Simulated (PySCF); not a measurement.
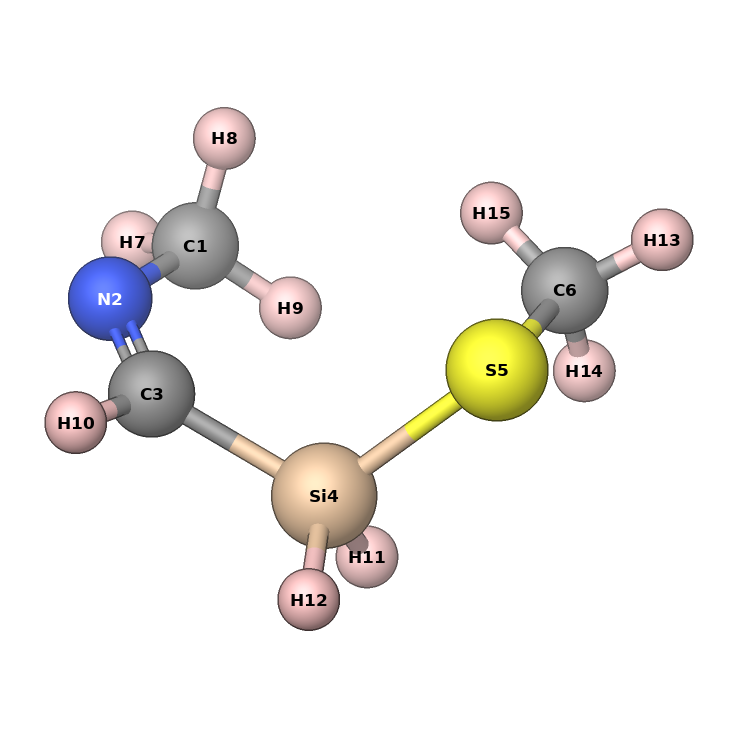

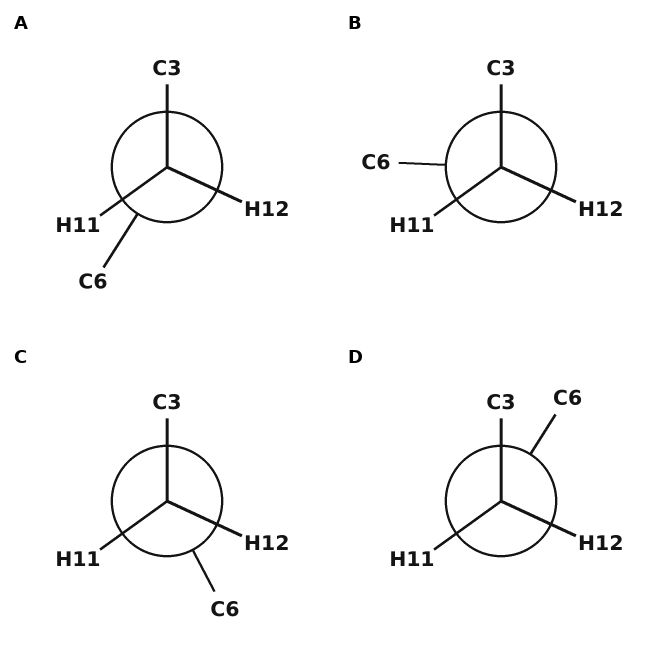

Depth is shown by fading: the farther an atom, the more it takes the colour of the background. Bonds that would overlap in a projection are set slightly apart. Geometry: an image of a reaction path computed with GFN2-xTB, not a minimum.

Which Newman projection shows the view along Si4–S5, with Si4 in front?

B. The torsion angle C3–Si4–S5–C6 is −88°, about perpendicular.

Time and hardware: the PBE0/pcSseg-1 NMR shielding run behind this (15 atoms in its input) took 16 s of wall time on one thread of Arm Neoverse V1, with a peak memory of 0.76 GiB. The host was shared with other jobs.
